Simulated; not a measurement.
## SiNH₂F: single-point calculation

System: SiNH₂F.
Method: wB97M-V/def2-TZVP, RKS.

The geometry was optimised with B3LYP/def2-SVP.

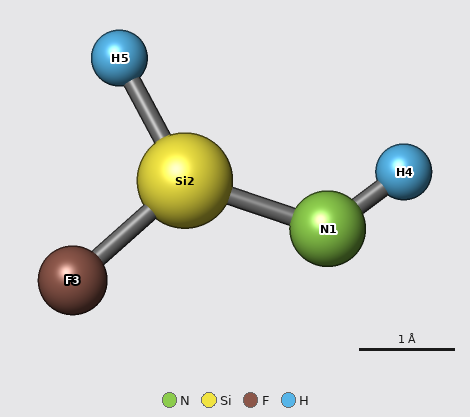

Figure 1. The structure (ball-and-stick view, seen at a tilt; atoms are numbered from 1 in the order of the input).

## Input
```yaml
crystal:
  periodic: [false, false, false]
  atoms:
    - {symbol: "N", position_ang: [-0.196068, 0.700655, -1.113110]}
    - {symbol: Si, position_ang: [0.391278, 0.065521, 0.215948]}
    - {symbol: F, position_ang: [1.610629, -0.983223, 0.111351]}
    - {symbol: H, position_ang: [-0.962943, 1.368322, -1.132661]}
    - {symbol: H, position_ang: [0.107804, 0.174926, 1.664872]}
basis:
  gaussian:
    orbitals: def2-TZVP
hamiltonian:
  xc: {name: wB97M-V}
```

Machine: 1 thread of Arm Neoverse V2, 24 GiB of memory available, shared host.

Launch command:
```bash
dft run run.yaml --threads 1 --pin off --max-ram 3480MiB --events-out events.jsonl --progress --plain --runs-dir runs
```

## What the program printed
```
Functional definition: wB97M-V
  name "wB97M-V"
  parameter omega = 0.3/bohr
  parameter cx = 0.15
  parameter cx01 = 1.007
  parameter cx10 = 0.259
  parameter css00 = 0.443
  parameter css04 = -1.437
  parameter css10 = -4.535
  parameter css20 = -3.390
  parameter css43 = 4.278
  parameter cos00 = 1.000
  parameter cos10 = 1.358
  parameter cos20 = 2.924
  parameter cos21 = -8.812
  parameter cos60 = -1.390
  parameter cos61 = 9.142
  parameter b = 6.0
  parameter c = 0.01
  gx(w, u) = 1 - cx + cx01*u + cx10*w
  gss(w, u) = css00 + css04*u^4 + css10*w + css20*w^2 + css43*w^4*u^3
  gos(w, u) = cos00 + cos10*w + (cos20 + cos21*u)*w^2 + (cos60 + cos61*u)*w^6
  exchange = spin_sum(e_x_unif_sr(omega)*gx(b97_w, b97_u_x)) + cx*exact_x_sr(omega) + exact_x_lr(omega)
  correlation = spin_sum(e_c_pw_mod_same_spin*gss(b97_w, b97_u_same))
      + integral(e_c_pw_mod_opposite_spin*gos(b97_w_opposite, b97_u_opposite)) + vv10(b, c)
651 factors; their error is unknown
151 factors; integrals over basis functions are off by at most 1.2e-5 eV
mean field evaluation 1: about -12110.1593 eV, gradient 6.4e1 eV
mean field evaluation 2: about -12100.9103 eV, gradient 8.8e1 eV
mean field evaluation 4: about -12118.0594 eV, gradient 5.7e0 eV
mean field evaluation 8: about -12118.1311 eV, gradient 1.8e-1 eV
mean field evaluation 16: about -12118.1312 eV, gradient 2.6e-5 eV
mean field -12118.13121889 eV, -445.3331083300 hartree, gradient 2.6e-5 eV, S^2 0.000000; 0 other end points of the search recorded, 0 dependent functions left out
reference -12118.13125754 eV, -445.3331097501 hartree; 16, 16 occupied and 95, 95 virtual orbitals, 651 factors
Total energy: -12118.13125754 eV, -445.3331097501 hartree
```

## Key numbers

```json
{"quantity": "outcome", "value": "converged"}
{"quantity": "total energy", "value": "−445.333110 hartree"}
{"quantity": "basis functions", "value": "111"}
{"quantity": "SCF solution under orbital rotations", "value": "stable"}
{"quantity": "wall time", "value": "7.2 s"}
{"quantity": "peak memory", "value": "0.2 GiB"}
```
